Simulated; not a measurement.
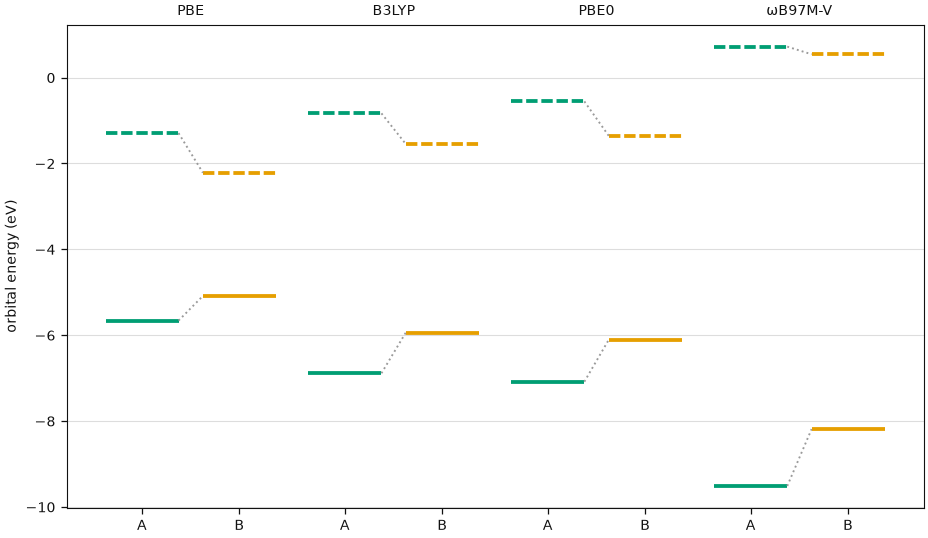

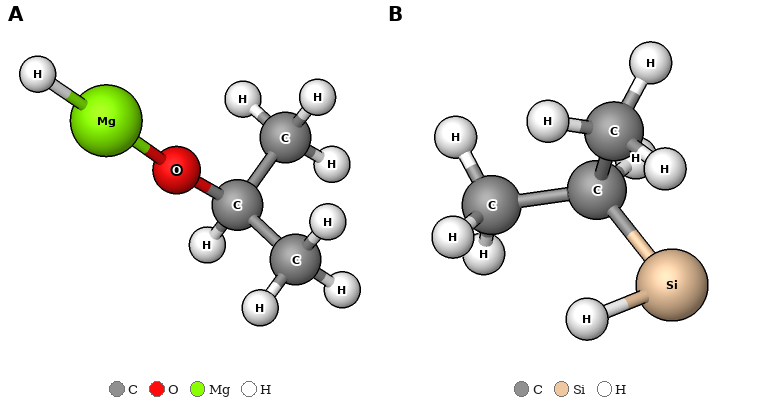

One change: A, C₃H₈MgO (SMILES CC(C)[O][MgH]), becomes B, C₃H₈Si (SMILES CC(C)[SiH]). MgHO (bound through O) on C is replaced by SiH. HOMO (solid) and LUMO (dashed) computed in def2-TZVPP at PBE0-D4/def2-TZVP geometries, both minima by their frequencies, gas phase. Empty levels above zero depend strongly on the basis.

Question: What does the change do to HOMO and LUMO?

Answer: PBE: the HOMO rises by 0.57 eV, the LUMO falls by 0.92 eV, and the separation goes from 4.37 to 2.87 eV. B3LYP: the HOMO rises by 0.95 eV, the LUMO falls by 0.71 eV, and the separation goes from 6.05 to 4.39 eV. PBE0: the HOMO rises by 0.98 eV, the LUMO falls by 0.80 eV, and the separation goes from 6.53 to 4.75 eV. ωB97M-V: the HOMO rises by 1.33 eV, the LUMO falls by 0.18 eV, and the separation goes from 10.24 to 8.73 eV.

Question: Do the functionals agree on the effect?

Answer: They agree on the direction for both levels; the HOMO shift lies between 0.57 and 1.33 eV and the LUMO shift between −0.92 and −0.18 eV, while the separations themselves differ by up to 5.9 eV between functionals.

Caveats: one conformer of each flexible molecule.
